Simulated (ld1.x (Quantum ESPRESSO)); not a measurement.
Pseudopotential generation, with input and output: Ac

System: actinium (Ac, Z = 89), core [Xe] 4f14 5d10, reference valence 6s2 6p6 6d1 7s2 7p0, valence charge 11.
Method: PAW potential, PBEsol, scalar-relativistic, made with ld1.x (Quantum ESPRESSO) 7.5.

### The input
```
 &input
   title='Ac', zed=89., rel=1, dft='PBESOL', iswitch=3,
   config='[Rn] 5f-2 6d1 7s2 7p0',
   nld=4, rlderiv=5.15, eminld=-5.0, emaxld=5.0, deld=0.02
 /
 &inputp
   pseudotype=3, lpaw=.true., tm=.true., lloc=-2, rcloc=2.55,
   nlcc=.true., new_core_ps=.true.,
   which_augfun='PSQ', rmatch_augfun_nc=.true.,
   file_pseudopw='Ac.UPF', file_wfcaegen='ae.wfc', file_wfcncgen='nc.wfc', file_beta='beta', file_chi='chi', file_wfcusgen='us.wfc'
 /
7
6S  1  0   2.00   0.00  2.00  2.25  0.0
7S  2  0   2.00   0.00  2.00  2.25  0.0
6P  2  1   6.00   0.00  2.55  2.90  0.0
7P  3  1   0.00   0.00  2.55  2.90  0.0
6D  3  2   1.00   0.00  4.40  4.75  0.0
6D  3  2   0.00   0.15  4.40  4.75  0.0
5F  4  3  -2.00   0.05  3.85  4.75  0.0
 &test
   configts(1)='6s2 6p6 6d1 7s2 7p0'
 /
```

Hardware: 1 CPU thread, shared host.

Command:
```bash
ld1.x < Ac.in > Ac.out
```

### Output
```
     Program LD1 v.7.5

     !!!!!!!!!!!!!!!!!!! WARNING !!!!!!!!!!!!!!!!!!!!!!!
     Message from routine ld1_readin:
     US requires at least two energies per channel 5F
     !!!!!!!!!!!!!!!!!!!!!!!!!!!!!!!!!!!!!!!!!!!!!!!!!!!
     --------------------------- All-electron run ----------------------------

     Ac
     scalar relativistic calculation

     atomic number is 89.00
     dft =PBESOL   lsd =0 sic =0 latt =0  beta=0.20 tr2=1.0E-14
     Exchange-correlation= PBESOL
                           (   1   4  10   8   0   0   0)
     mesh =1289 r(mesh) = 100.62127 a.u. xmin = -7.00 dx = 0.01250
     1 Ry =  13.60569312 eV, c = 137.03599908

     n l     nl                  e(Ry)          e(Ha)          e(eV)
     1 0     1S 1( 2.00)     -7870.9369     -3935.4684   -107089.5519
     2 0     2S 1( 2.00)     -1453.0491      -726.5246    -19769.7402
     2 1     2P 1( 6.00)     -1219.7391      -609.8696    -16595.3965
     3 0     3S 1( 2.00)      -362.3297      -181.1649     -4929.7470
     3 1     3P 1( 6.00)      -297.0282      -148.5141     -4041.2748
     4 0     4S 1( 2.00)       -90.0001       -45.0001     -1224.5139
     4 1     4P 1( 6.00)       -68.6513       -34.3257      -934.0486
     3 2     3D 1(10.00)      -237.6072      -118.8036     -3232.8112
     5 0     5S 1( 2.00)       -19.3121        -9.6561      -262.7550
     5 1     5P 1( 6.00)       -12.8668        -6.4334      -175.0611
     4 2     4D 1(10.00)       -46.2327       -23.1164      -629.0286
     6 0     6S 1( 2.00)        -2.9875        -1.4938       -40.6476
     5 2     5D 1(10.00)        -5.8872        -2.9436       -80.1000
     4 3     4F 1(14.00)       -22.1075       -11.0537      -300.7878
     6 1     6P 1( 6.00)        -1.4802        -0.7401       -20.1393
     6 2     6D 1( 1.00)        -0.1668        -0.0834        -2.2697
     7 0     7S 1( 2.00)        -0.2921        -0.1460        -3.9741
     7 1     7P 1( 0.00)        -0.0856        -0.0428        -1.1644

     final scf error:  5.6E-15 reached in  31 iterations

     Etot =  -51394.888394 Ry,  -25697.444197 Ha, -699263.079574 eV

     Ekin =   59714.140018 Ry,   29857.070009 Ha,  812452.264190 eV
     Encl = -129502.244653 Ry,  -64751.122327 Ha,-1761967.799493 eV
     Eh   =   19270.016174 Ry,    9635.008087 Ha,  262181.926533 eV
     Exc  =    -876.799932 Ry,    -438.399966 Ha,  -11929.470804 eV

     normalization and overlap integrals

     s(1S/1S) =  1.000000  <r> =   0.0143  <r2> =    0.0003  r(max) =   0.0086
     s(2S/2S) =  1.000000  <r> =   0.0602  <r2> =    0.0043  r(max) =   0.0510
     s(2P/2P) =  1.000000  <r> =   0.0556  <r2> =    0.0038  r(max) =   0.0428
     s(3S/3S) =  1.000000  <r> =   0.1552  <r2> =    0.0276  r(max) =   0.1439
     s(3P/3P) =  1.000000  <r> =   0.1588  <r2> =    0.0293  r(max) =   0.1457
     s(4S/4S) =  1.000000  <r> =   0.3377  <r2> =    0.1286  r(max) =   0.3203
     s(4P/4P) =  1.000000  <r> =   0.3626  <r2> =    0.1493  r(max) =   0.3409
     s(3D/3D) =  1.000000  <r> =   0.1442  <r2> =    0.0243  r(max) =   0.1193
     s(5S/5S) =  1.000000  <r> =   0.7138  <r2> =    0.5694  r(max) =   0.6696
     s(5P/5P) =  1.000000  <r> =   0.8047  <r2> =    0.7268  r(max) =   0.7493
     s(4D/4D) =  1.000000  <r> =   0.3774  <r2> =    0.1640  r(max) =   0.3452
     s(6S/6S) =  1.000000  <r> =   1.5983  <r2> =    2.8541  r(max) =   1.4533
     s(5D/5D) =  1.000000  <r> =   0.9609  <r2> =    1.0501  r(max) =   0.8597
     s(4F/4F) =  1.000000  <r> =   0.3788  <r2> =    0.1688  r(max) =   0.3009
     s(6P/6P) =  1.000000  <r> =   1.9754  <r2> =    4.3959  r(max) =   1.7531
     s(6D/6D) =  1.000000  <r> =   3.5440  <r2> =   14.9738  r(max) =   2.6482
     s(7S/7S) =  1.000000  <r> =   4.3168  <r2> =   21.0040  r(max) =   3.7579
     s(7P/7P) =  1.000000  <r> =   6.2534  <r2> =   44.7730  r(max) =   5.2011

     ------------------------ End of All-electron run ------------------------

     --------------------- Generating PAW atomic setup --------------------

      Generating local potential from pseudized AE potential:
      Matching radius rcloc =   2.5500
      Enforcing V''(0)=0 (lloc=-2)

      Local pseudo, rcloc= 2.551 Estimated cut-off energy=     4.94 Ry

      Computing core charge for nlcc:

       r > 1.30 : true rho core
      Core charge pseudized with two Bessel functions
      Integrated core pseudo-charge :  24.30
      Wfc-us  6S rcutus= 2.251  Estimated cut-off energy=    10.61 Ry
      Wfc-us  7S rcutus= 2.251  Estimated cut-off energy=    20.30 Ry
      Wfc-us  6P rcutus= 2.890  Estimated cut-off energy=    10.16 Ry
      Wfc-us  7P rcutus= 2.890  Estimated cut-off energy=    18.33 Ry
      Wfc-us  6D rcutus= 4.765  Estimated cut-off energy=     5.17 Ry
      Wfc-us  6D rcutus= 4.765  Estimated cut-off energy=     8.81 Ry
      Wfc-us  5F rcutus= 4.765  Estimated cut-off energy=    10.82 Ry

     Required augmentation: PSQ   radius:    4.750000
      Problem with multipole  5  2:  7  3 l3=  5     -0.0000204
      Problem with multipole  6  2:  7  3 l3=  5     -0.0000262
      Problem with multipole  7  3:  7  3 l3=  6     -0.0000319

     Q pseudized with Bessel functions
     Expected ecutrho=     104.0011 due to l1=  0   l2=  3

 %%%%%%%%%%%%%%%%%%%%%%%%%%%%%%%%%%%%%%%%%%%%%%%%%%%%%%%%%%%%%%%%%%%%%%%%%%%%%%
     Error in routine new_paw_hamiltonian (1):
     negative rho
 %%%%%%%%%%%%%%%%%%%%%%%%%%%%%%%%%%%%%%%%%%%%%%%%%%%%%%%%%%%%%%%%%%%%%%%%%%%%%%

     stopping ...
```

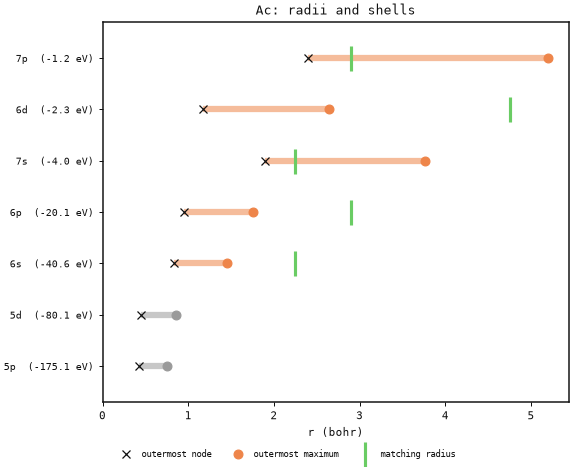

Figure 1. Outer shells of the all-electron reference atom: each bar runs from the outermost node (or the nucleus) to the outermost maximum of u(r); the tick is the radius chosen for the pseudo-wave. Shells without a tick have no pseudo-wave of their own. Levels, nodes and maxima are from ld1.x, scalar-relativistic.

- Radii against the shells: 6s: 2.25 bohr, outside the maximum; 6p: 2.90 bohr, outside the maximum; 7s: 2.25 bohr, between node and maximum; 6d: 4.75 bohr, outside the maximum; 7p: 2.90 bohr, between node and maximum.

### Outcome

| quantity | value |
| --- | --- |
| outcome | ended with an error |

### Diagnosis

The generator stopped with the message “new_paw_hamiltonian: negative rho”. In words: the spherical valence density built from the smooth waves and the augmentation charge turned negative at some radius.

The calculation behind this lasted 0.3 s of wall time on one thread (processor not recorded).
